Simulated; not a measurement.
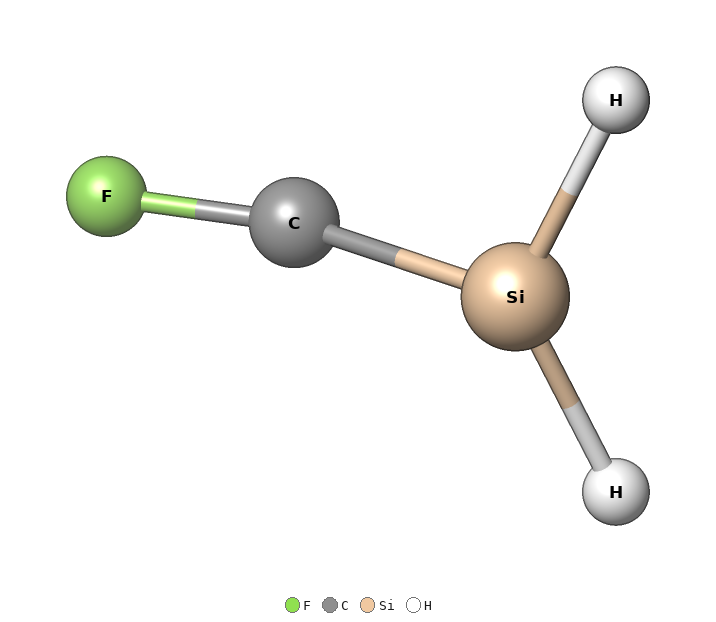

Charge +1, singlet. The computed structure is the end point of a PBE0-D4/def2-TZVP optimisation. No frequency run is at hand to confirm it as a minimum. Level of theory: RKS PBE0-D4/def2-TZVPP.

Predict the main results.

The species is CH2FSi(+) (`F[C+]=[SiH2]`).
- HOMO energy (Kohn–Sham orbital): −13.65 eV
- LUMO energy (Kohn–Sham orbital): −10.28 eV
- HOMO–LUMO gap: 3.37 eV

Time and hardware: the PBE0-D4/def2-TZVPP run behind this (5 atoms in its input) needed 0.86 s on 2 threads of Intel Xeon 6975P-C. The host was shared, so the time is rough. The program was a development build.
